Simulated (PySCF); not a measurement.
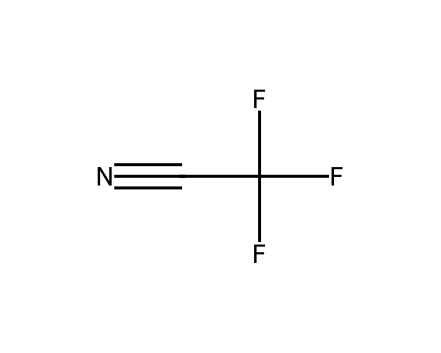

The picture comes from a calculation with PySCF.

Skeletal drawing of a molecule.

### Give its SMILES.

N#CC(F)(F)F

### What is the molecular formula?

C2F3N.

### An optimisation with PBE0-D3(BJ)/def2-SVP gave a structure of which point group?

C3v.

Timing: the PBE0-D3(BJ)/def2-SVP geometry optimisation behind this (6 atoms in its input) took 19 s of wall time on one thread (processor not recorded).
